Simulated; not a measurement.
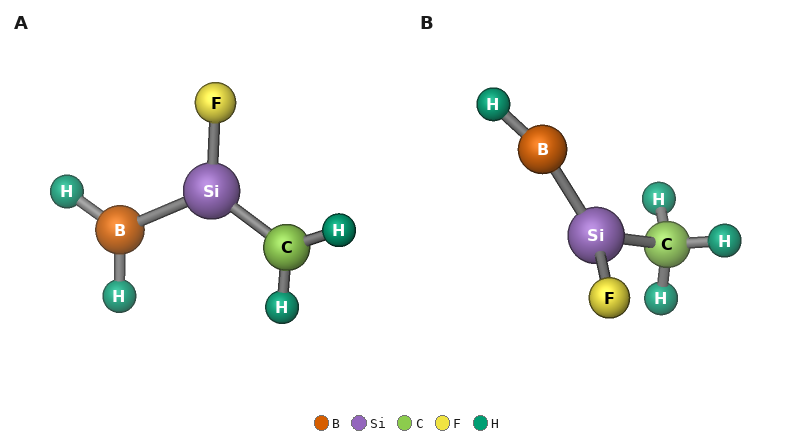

2 stationary structures of one formula. Geometries: PBE0-D4/def2-TZVP. Electronic energies: PBE-D4/def2-TZVPP, without zero-point energy. No frequency run is at hand to confirm each as a minimum. Each is one conformer, not always the lowest.

### Which structure is the most stable?

A is lowest (Cs); B lies 0.855 eV above it.

Of two timed runs behind this (PBE-D4/def2-TZVPP; inputs of 8 atoms), the shorter needed 1.7 s of wall time and the longer 1.9 s, on 2 threads of Arm Neoverse V2. The hosts were shared, and the program was a development build.
